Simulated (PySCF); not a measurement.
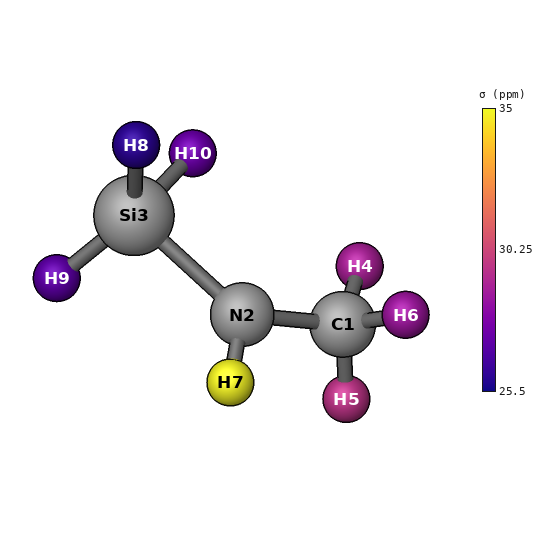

Atoms are coloured by their isotropic NMR shieldings (H only, the others grey). Geometry: a frame of a GFN2-xTB molecular-dynamics simulation, not a minimum. Properties computed with GIAO PBE0/pcSseg-1 NMR shielding, non-relativistic, gas phase (PySCF 2.14.0).

Question: Which H atom is the most shielded (lowest chemical shift)?

Answer: H7 (34.83 ppm).

Question: Which H atom is the least shielded (highest chemical shift)?

Answer: H8 (25.99 ppm).

Question: How wide is the range of H shifts?

Answer: 8.84 ppm.

List the isotropic NMR shieldings of the H atoms.

```
atom  σ (ppm)
  H4    29.05
  H5    29.68
  H6    28.69
  H7    34.83
  H8    25.99
  H9    27.12
 H10    27.42
```

The PBE0/pcSseg-1 NMR shielding run behind this (10 atoms in its input) took 9.6 s (wall time) on one thread (processor not recorded).
